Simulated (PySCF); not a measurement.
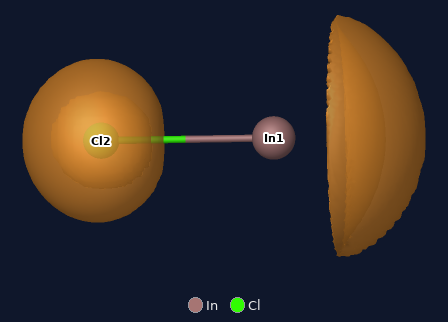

InCl. Isosurface of the ELF at 0.8 (orange), seen from one side. Core shells and regions of very low density are left out.

Core potentials replace the inner electrons of In.

Theory: PySCF 2.14.0, PBE0/def2-SVPD, non-relativistic Hamiltonian with scalar-relativistic core potentials where named, at a bond length of 2.466 Å.

Q: Describe the localisation domains.

A: The ELF exceeds this value in one lobe on In, pointing away from the bonds (lone pairs) and one region wrapped around Cl (its valence shell).

Values along some short contacts:
In–Cl (2.47 Å): the ELF peaks at about 0.85 in the valence shell of Cl, 0.8 Å from its nucleus, and drops to about 0.15 between the two atoms.
